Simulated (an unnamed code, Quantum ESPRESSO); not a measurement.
# Mode couplings of TiOs in the Bh ordering in a second program

Aim: mode couplings and λ of TiOs in the Bh ordering by double-delta sums in Quantum ESPRESSO. The first relaxation steps of the session are not shown, so no cell shown is the starting entry, unless a step says so.

Calculated with the unnamed code and Quantum ESPRESSO 7.5; DFT LDA, scalar-relativistic, plane waves, PAW, in the first sound run; inputs show where later runs differ.

The structure was built from a prototype and need not be the compound's stable phase.

### Step 1. The cell after earlier relaxation steps

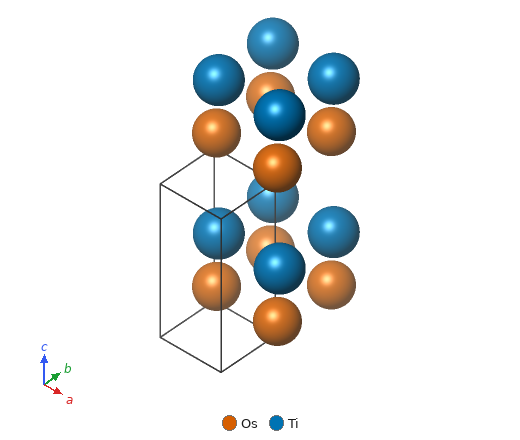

The starting structure, seen from a free direction (osmium orange, titanium blue). 2×2×2 cells are drawn.

### Step 2. Tight relaxation

Phonons are second derivatives about the minimum, so the remaining forces must be small: the thresholds are tightened. Earlier relaxation steps are not shown.

File input.yaml:

```yaml
crystal:
  lattice:
    - [2.8556429103, 0.0, 0.0]
    - [-1.4278214552, 2.4730593045, 0.0]
    - [0.0, 0.0, 4.0830887723]
  atoms:
    - { symbol: Os, position: [0.3333333333, 0.6666666667, 0.25] }
    - { symbol: Ti, position: [0.6666666667, 0.3333333333, 0.75] }
kpoints:
  mp_grid: { grid: [12, 12, 8] }
hamiltonian:
  xc: lda
scf:
  occupations: { method: methfessel_paxton, width: 0.2 }
output:
  forces: true
  stress: true
  eigenvalues: true
relax:
  adjacent_minimum: "off"
  f_tol: 0.001
  max_steps: 60
  cell: { stress_tol: 0.01 }
```

Launch:

```sh
> dft run input.yaml --threads 4 --pin off --max-ram 8192MiB --backend cpu --events-out ev --progress --plain --runs-dir out
```

Numbers of over 12 decimals in the logs are rounded to 6 here.

The log of the run:

```text
[the first part of the log is left out]
  E_xc         = -363.631434
  E_vxc        = -408.008698  (∫ρ·V_xc dr)
  E_paw        = -9747.217506  (= ΣΔE_a)
  E_vpaw       = -388.345501  (= ΣTr[D̂ρ^β])
  E_aug_tail   = 0.000023  (compensation charges beyond the density's cutoff)
  E_ewald      = -3374.116287
  E_core_change = 0.688684  (= ΣΔE_core)
  E_smearing   = 0.000870  (= −TS)
  E_closure    = 0.000000  (closes the sum)
  Σ components = -13569.115995   (vs F -13569.115995, Δ=0.00e0)
--- Forces (eV/Å), atoms counted from 1 ---
  atom   1  Os    -0.00000000    -0.00000000     0.00000000
  atom   2  Ti     0.00000000     0.00000000     0.00000000
  max |Σ_I F_I| component: 7.40e-17 eV/Å
--- Stress (GPa, compression-positive) ---
        0.000363       0.000000      -0.000000
        0.000000       0.000363       0.000000
       -0.000000       0.000000       0.004262
  P = ⅓ Tr σ = 0.0017 GPa (0.017 kbar)
--- Band table (eV; the first three rows and the last of 95) ---
  k-point 0: bands = ["-65.4640", "-35.7579", "-24.8239", "-24.6845", "-24.6845", "-12.3100", "-12.0212", "-12.0212", "11.6031", "15.0297", "18.1876", "18.1876", "19.7910", "19.7910", "21.0175", "21.1753", "21.1753", "22.5462"]
  k-point 1: bands = ["-65.4640", "-35.7591", "-24.8188", "-24.6844", "-24.6844", "-12.3234", "-12.0216", "-12.0216", "11.7699", "15.1176", "18.1074", "18.1074", "19.7485", "19.7485", "20.8151", "21.3024", "21.3024", "22.0456"]
  k-point 2: bands = ["-65.4639", "-35.7620", "-24.8062", "-24.6841", "-24.6841", "-12.3559", "-12.0225", "-12.0225", "12.2166", "15.3607", "17.9632", "17.9632", "19.5430", "19.5430", "20.0336", "21.2498", "21.7582", "21.7582"]
  k-point 94: bands = ["-65.4272", "-35.6345", "-25.0398", "-25.0258", "-24.7395", "-12.4760", "-12.4468", "-12.2381", "16.6926", "16.8125", "17.0794", "17.1900", "17.6756", "19.9189", "21.1280", "21.4961", "22.4050", "23.5684"]
--- Relaxed structure (3 steps of the walk, 2 accepted, 1 SCFs on fresh bases) ---
  F+E_penalty+E_count = -13569.11599503 eV   max|allowed force component| = 2.591e-16 eV/Å   (the final SCF, on the basis selected at the relaxed cell)
  cell:  # Å, volume = 28.8302 Å³
    - [2.855336, 2.886451890416895e-11, 0.0]
    - [-1.427668, 2.472794, 0.0]
    - [0.0, 0.0, 4.083215]
  atoms:
    - { symbol: Os, position: [0.333333, 0.666667, 0.25] }
    - { symbol: Ti, position: [0.666667, 0.333333, 0.75] }
```

It took 4.4 s on 4 threads of Arm Neoverse V2, shared host; peak memory 0.39 GiB; 16 s of CPU time.

Little changed from the start: no atom moved by 0.005 Å and no cell edge by 0.1 %.

Numbers from this step:

```yaml
pressure: 0.001663 GPa
volume_per_atom: 14.42 Å³
metallic_on_mesh: yes
gap_on_the_k_mesh: 0 eV
```

The largest force is now zero by symmetry and the largest stress component 0.0043 GPa.

### Step 3. Second program, ground state

ph.x needs a tightly converged ground state on the same k mesh; the cell is that of the step before.

This step: DFT LDA, scalar-relativistic, plane waves, GBRV ultrasoft pseudopotentials (Quantum ESPRESSO 7.5).

File pw.in:

```
&control
   calculation = 'scf'
   prefix = 'x'
   outdir = './tmp'
   pseudo_dir = './pseudo'
   tprnfor = .true.
   tstress = .true.
/
&system
   ibrav = 4
   celldm(1) = 5.39580323
   celldm(3) = 1.43002969
   nat = 2
   ntyp = 2
   ecutwfc = 45.0
   ecutrho = 360.0
   occupations = 'smearing'
   smearing = 'gaussian'
   degauss = 0.01469973
   nbnd = 24
/
&electrons
   conv_thr = 1.0d-11
   mixing_beta = 0.5
/
ATOMIC_SPECIES
 Os    190.2300  Os.upf
 Ti     47.8670  Ti.upf
ATOMIC_POSITIONS crystal
 Os     0.333333333   0.666666667   0.250000000
 Ti     0.666666667   0.333333333   0.750000000
K_POINTS automatic
 8 8 6 0 0 0
```

Launch:

```sh
> OMP_NUM_THREADS=1 mpirun -n 4 pw.x -nk 4 -in pw.in > pw.x.log
```

The log of the run:

```text
Program PWSCF v.7.5

     This program is part of the open-source Quantum ESPRESSO suite
     for quantum simulation of materials; please cite
         "P. Giannozzi et al., J. Phys.:Condens. Matter 21 395502 (2009);
         "P. Giannozzi et al., J. Phys.:Condens. Matter 29 465901 (2017);
         "P. Giannozzi et al., J. Chem. Phys. 152 154105 (2020);
     in publications or presentations arising from this work. More details at

     G-vector sticks info
     --------------------
     sticks:   dense  smooth     PW     G-vecs:    dense   smooth      PW
     Sum         733     361    121                22487     7929    1459

     Using Slab Decomposition

     bravais-lattice index     =            4
     lattice parameter (alat)  =       5.3958  a.u.
     unit-cell volume          =     194.5557 (a.u.)^3
     number of atoms/cell      =            2
     number of atomic types    =            2
     number of electrons       =        28.00
     number of Kohn-Sham states=           24
     kinetic-energy cutoff     =      45.0000  Ry
     charge density cutoff     =     360.0000  Ry
     scf convergence threshold =      1.0E-11
     mixing beta               =       0.5000
     number of iterations used =            8  plain     mixing
     Exchange-correlation=  SLA  PZ   NOGX NOGC
                           (   1   1   0   0   0   0   0)

     celldm(1)=   5.395803  celldm(2)=   0.000000  celldm(3)=   1.430030
     celldm(4)=   0.000000  celldm(5)=   0.000000  celldm(6)=   0.000000

     crystal axes: (cart. coord. in units of alat)
               a(1) = (   1.000000   0.000000   0.000000 )
               a(2) = (  -0.500000   0.866025   0.000000 )
               a(3) = (   0.000000   0.000000   1.430030 )

     reciprocal axes: (cart. coord. in units 2 pi/alat)
               b(1) = (  1.000000  0.577350 -0.000000 )
               b(2) = (  0.000000  1.154701  0.000000 )
               b(3) = (  0.000000 -0.000000  0.699286 )

     PseudoPot. # 1 for Os read from file:
     ./pseudo/Os.upf
     Pseudo is Ultrasoft + core correction, Zval = 16.0
     Using radial grid of  983 points,  8 beta functions with:
                l(1) =   0
                l(2) =   0
                l(3) =   1
                l(4) =   1
                l(5) =   2
                l(6) =   2
                l(7) =   3
                l(8) =   3
     Q(r) pseudized with  8 coefficients,  rinner =    1.150   1.150   1.150
                                                       1.150   1.150   1.150
                                                       1.150

     PseudoPot. # 2 for Ti read from file:
     ./pseudo/Ti.upf
     Pseudo is Ultrasoft + core correction, Zval = 12.0
     Using radial grid of  851 points,  6 beta functions with:
                l(1) =   0
                l(2) =   0
                l(3) =   1
                l(4) =   1
                l(5) =   2
                l(6) =   2
     Q(r) pseudized with  6 coefficients,  rinner =    1.000   1.000   1.000
                                                       1.000   1.000

     atomic species   valence    mass     pseudopotential
     Os               16.00   190.23000     Os( 1.00)
     Ti               12.00    47.86700     Ti( 1.00)

     12 Sym. Ops. (no inversion) found ( 6 have fractional translation)

   Cartesian axes

     site n.     atom                  positions (alat units)
         1        Os     tau(   1) = (  -0.0000000   0.5773503   0.3575074  )
         2        Ti     tau(   2) = (   0.5000000   0.2886751   1.0725223  )

     number of k points=    40  Gaussian smearing, width (Ry)=  0.0147
                       cart. coord. in units 2pi/alat
        k(    1) = (   0.0000000   0.0000000   0.0000000), wk =   0.0052083
        k(    2) = (   0.0000000   0.0000000   0.1165477), wk =   0.0104167
        k(    3) = (   0.0000000   0.0000000   0.2330954), wk =   0.0104167
        k(    4) = (   0.0000000   0.0000000  -0.3496431), wk =   0.0052083
        k(    5) = (   0.0000000   0.1443376   0.0000000), wk =   0.0312500
        k(    6) = (   0.0000000   0.1443376   0.1165477), wk =   0.0625000
        k(    7) = (   0.0000000   0.1443376   0.2330954), wk =   0.0625000
        k(    8) = (   0.0000000   0.1443376  -0.3496431), wk =   0.0312500
        k(    9) = (   0.0000000   0.2886751   0.0000000), wk =   0.0312500
        k(   10) = (   0.0000000   0.2886751   0.1165477), wk =   0.0625000
        k(   11) = (   0.0000000   0.2886751   0.2330954), wk =   0.0625000
        k(   12) = (   0.0000000   0.2886751  -0.3496431), wk =   0.0312500
        k(   13) = (   0.0000000   0.4330127   0.0000000), wk =   0.0312500
        k(   14) = (   0.0000000   0.4330127   0.1165477), wk =   0.0625000
        k(   15) = (   0.0000000   0.4330127   0.2330954), wk =   0.0625000
        k(   16) = (   0.0000000   0.4330127  -0.3496431), wk =   0.0312500
[...]
k(   33) = (   0.2500000   0.4330127   0.0000000), wk =   0.0312500
        k(   34) = (   0.2500000   0.4330127   0.1165477), wk =   0.0625000
        k(   35) = (   0.2500000   0.4330127   0.2330954), wk =   0.0625000
        k(   36) = (   0.2500000   0.4330127  -0.3496431), wk =   0.0312500
        k(   37) = (   0.2500000   0.5773503   0.0000000), wk =   0.0312500
        k(   38) = (   0.2500000   0.5773503   0.1165477), wk =   0.0625000
        k(   39) = (   0.2500000   0.5773503   0.2330954), wk =   0.0625000
        k(   40) = (   0.2500000   0.5773503  -0.3496431), wk =   0.0312500

     Dense  grid:    22487 G-vectors     FFT dimensions: (  36,  36,  48)

     Smooth grid:     7929 G-vectors     FFT dimensions: (  24,  24,  36)

     Check: negative core charge=   -0.000008

     Initial potential from superposition of free atoms

     starting charge      26.4999, renormalised to      28.0000

     negative rho (up, down):  1.689E-01 0.000E+00
     Starting wfcs are   23 randomized atomic wfcs +    1 random wfcs

     Self-consistent Calculation

     iteration #  1     ecut=    45.00 Ry     beta= 0.50
     Davidson diagonalization with overlap
     ethr =  1.00E-02,  avg # of iterations =  4.8

     negative rho (up, down):  1.789E-01 0.000E+00

     total energy              =    -315.68118770 Ry
     estimated scf accuracy    <       4.23735506 Ry

     iteration #  2     ecut=    45.00 Ry     beta= 0.50
     Davidson diagonalization with overlap
     ethr =  1.00E-02,  avg # of iterations =  2.3

     negative rho (up, down):  1.642E-01 0.000E+00

     total energy              =    -317.48659136 Ry
[...]
negative rho (up, down):  1.591E-01 0.000E+00

     total energy              =    -318.04879867 Ry
     estimated scf accuracy    <       0.00000125 Ry

     iteration # 14     ecut=    45.00 Ry     beta= 0.50
     Davidson diagonalization with overlap
     ethr =  4.46E-09,  avg # of iterations =  2.0

     negative rho (up, down):  1.591E-01 0.000E+00

     total energy              =    -318.04879887 Ry
     estimated scf accuracy    <       0.00000002 Ry

     iteration # 15     ecut=    45.00 Ry     beta= 0.50
     Davidson diagonalization with overlap
     ethr =  8.54E-11,  avg # of iterations =  3.0

     negative rho (up, down):  1.591E-01 0.000E+00

     total energy              =    -318.04879887 Ry
     estimated scf accuracy    <       0.00000001 Ry

     iteration # 16     ecut=    45.00 Ry     beta= 0.50
     Davidson diagonalization with overlap
     ethr =  5.27E-11,  avg # of iterations =  2.0

     negative rho (up, down):  1.591E-01 0.000E+00

     total energy              =    -318.04879887 Ry
     estimated scf accuracy    <          7.3E-10 Ry

     iteration # 17     ecut=    45.00 Ry     beta= 0.50
     Davidson diagonalization with overlap
     ethr =  2.61E-12,  avg # of iterations =  1.9

     negative rho (up, down):  1.591E-01 0.000E+00

     total energy              =    -318.04879887 Ry
     estimated scf accuracy    <          8.7E-11 Ry

     iteration # 18     ecut=    45.00 Ry     beta= 0.50
     Davidson diagonalization with overlap
     ethr =  3.11E-13,  avg # of iterations =  2.1

     negative rho (up, down):  1.591E-01 0.000E+00

     End of self-consistent calculation

          k = 0.0000 0.0000 0.0000 (   977 PWs)   bands (ev):

   -65.3466 -35.5338 -24.6553 -24.5050 -24.5050 -12.0866 -11.7960 -11.7960
    11.8083  15.2447  18.4164  18.4164  20.0113  20.0113  21.2370  21.3951
    21.3951  22.7514  23.8202  23.8202  31.6457  34.5099  39.1289  39.4837

          k = 0.0000 0.0000 0.1165 (   983 PWs)   bands (ev):

   -65.3466 -35.5359 -24.6465 -24.5048 -24.5048 -12.1095 -11.7967 -11.7967
    12.0995  15.3975  18.2872  18.2872  19.9192  19.9192  20.8498  21.6373
    21.6373  21.9627  23.9482  23.9482  32.9900  34.0913  37.6302  40.2834

          k = 0.0000 0.0000 0.2331 (   988 PWs)   bands (ev):

   -65.3465 -35.5400 -24.6288 -24.5043 -24.5043 -12.1550 -11.7981 -11.7981
    12.7908  15.7873  18.1193  18.1193  19.4685  19.5857  19.5857  21.1331
    22.4115  22.4115  23.9563  23.9563  33.7643  35.3593  36.4594  39.7158

          k = 0.0000 0.0000-0.3496 (  1000 PWs)   bands (ev):

   -65.3465 -35.5420 -24.6200 -24.5041 -24.5041 -12.1776 -11.7988 -11.7988
    13.2217  16.0943  18.0671  18.0671  18.5331  19.3992  19.3992  20.8605
    23.0904  23.0904  23.6455  23.6455  33.9800  34.6952  38.6978  40.6885

          k = 0.0000 0.1443 0.0000 (   988 PWs)   bands (ev):

   -65.3419 -35.5182 -24.6428 -24.5773 -24.5228 -12.0813 -11.8953 -11.8174
    12.3644  15.5734  17.9394  18.8723  19.3020  19.7166  20.9505  21.6288
    21.7212  21.8184  24.0543  25.9798  31.5926  35.3129  38.1183  38.9514

          k = 0.0000 0.1443 0.1165 (   984 PWs)   bands (ev):

   -65.3418 -35.5199 -24.6358 -24.5774 -24.5225 -12.1005 -11.8941 -11.8184
[...]
k = 0.0000 0.1443 0.2331 (   994 PWs)   bands (ev):

[...]
k = 0.0000 0.1443-0.3496 (  1004 PWs)   bands (ev):

[...]
k = 0.0000 0.2887 0.0000 (   994 PWs)   bands (ev):

[...]
k = 0.0000 0.2887 0.1165 (   991 PWs)   bands (ev):

[...]
k = 0.0000 0.2887 0.2331 (   993 PWs)   bands (ev):

[...]
k = 0.0000 0.2887-0.3496 (  1000 PWs)   bands (ev):

[...]
k = 0.0000 0.4330 0.0000 (   998 PWs)   bands (ev):

[...]
k = 0.0000 0.4330 0.1165 (   997 PWs)   bands (ev):

[...]
k = 0.0000 0.4330 0.2331 (   995 PWs)   bands (ev):

[...]
k = 0.0000 0.4330-0.3496 (   990 PWs)   bands (ev):

[...]
k = 0.0000-0.5774 0.0000 (  1000 PWs)   bands (ev):

[...]
k = 0.0000-0.5774 0.1165 (  1004 PWs)   bands (ev):

[...]
k = 0.0000-0.5774 0.2331 (   998 PWs)   bands (ev):

[...]
k = 0.0000-0.5774-0.3496 (   984 PWs)   bands (ev):

[...]
k = 0.1250 0.2165 0.0000 (   990 PWs)   bands (ev):

[...]
k = 0.1250 0.2165 0.1165 (   985 PWs)   bands (ev):

[...]
k = 0.1250 0.2165 0.2331 (   989 PWs)   bands (ev):

[...]
k = 0.1250 0.2165-0.3496 (   994 PWs)   bands (ev):

[...]
k = 0.1250 0.3608 0.0000 (   996 PWs)   bands (ev):

[...]
k = 0.1250 0.3608-0.3496 (   990 PWs)   bands (ev):

[...]
k = 0.1250 0.5052 0.1165 (   994 PWs)   bands (ev):

[...]
k = 0.1250 0.5052 0.2331 (   995 PWs)   bands (ev):

[...]
k = 0.1250 0.5052-0.3496 (   992 PWs)   bands (ev):

[...]
k = 0.2500 0.4330 0.0000 (   990 PWs)   bands (ev):

[...]
k = 0.2500 0.4330 0.1165 (   986 PWs)   bands (ev):

[...]
k = 0.2500 0.4330 0.2331 (   981 PWs)   bands (ev):

[...]
k = 0.2500 0.4330-0.3496 (   982 PWs)   bands (ev):

[...]
k = 0.2500 0.5774 0.0000 (   978 PWs)   bands (ev):

[...]
k = 0.2500 0.5774 0.1165 (   991 PWs)   bands (ev):

[...]
16.0980  16.4933  17.0362  17.3952  18.3517  20.5650  21.4401  23.4856
    23.7002  24.1247  25.9263  27.0445  29.1749  32.0409  33.1587  35.5522

          k = 0.2500 0.5774 0.2331 (   990 PWs)   bands (ev):

   -65.3108 -35.4133 -24.9092 -24.7779 -24.5694 -12.3160 -12.1469 -12.0243
    16.2042  16.7517  17.2815  17.4981  18.3949  20.2101  21.3188  22.4008
    23.0947  23.9687  26.8546  27.4831  30.1479  30.7646  32.3032  34.5866

          k = 0.2500 0.5774-0.3496 (   988 PWs)   bands (ev):

   -65.3107 -35.4127 -24.9115 -24.7786 -24.5723 -12.3122 -12.1452 -12.0174
    16.4047  16.5583  17.5857  17.6579  18.3982  20.0106  21.3506  21.7331
    22.8519  23.8967  27.5580  27.6713  29.3755  31.3828  32.0689  33.9905

     the Fermi energy is    20.5918 ev

!    total energy              =    -318.04879887 Ry
     estimated scf accuracy    <          4.0E-12 Ry
     smearing contrib. (-TS)   =      -0.00265383 Ry
     internal energy E=F+TS    =    -318.04614504 Ry

     The total energy is F=E-TS. E is the sum of the following terms:
     one-electron contribution =     -61.36675938 Ry
     hartree contribution      =      46.61119055 Ry
     xc contribution           =     -55.29760355 Ry
     ewald contribution        =    -247.99297266 Ry

     convergence has been achieved in  18 iterations

     negative rho (up, down):  1.591E-01 0.000E+00

     Forces acting on atoms (cartesian axes, Ry/au):

     atom    1 type  1   force =     0.00000000    0.00000000    0.00000000
     atom    2 type  2   force =    -0.00000000   -0.00000000    0.00000000

     Total force =     0.000000     Total SCF correction =     0.000000

     Computing stress (Cartesian axis) and pressure

     negative rho (up, down):  1.591E-01 0.000E+00
          total   stress  (Ry/bohr**3)                   (kbar)     P=       -1.32
  -0.00003629  -0.00000000   0.00000000           -5.34       -0.00        0.00
  -0.00000000  -0.00003629   0.00000000           -0.00       -5.34        0.00
   0.00000000   0.00000000   0.00004574            0.00        0.00        6.73

     Writing all to output data dir ./tmp/x.save/ :
     XML data file, charge density, pseudopotentials, collected wavefunctions

   JOB DONE.
```

Numbers from this step:

* pressure: -0.1317 GPa

With these potentials, mesh and smearing the cell is at -0.13 GPa.

[end of part 1 of 4]

[Logs are printed without paths, hosts, clocks, repeated set-up lines and the standing remarks that a program may print on its own settings, such as how far it seeks lower states.]

[Hosts, paths, dates, database ids (printed as entryN), source tags and the programs' standing remarks are cut or masked in the printed files.]
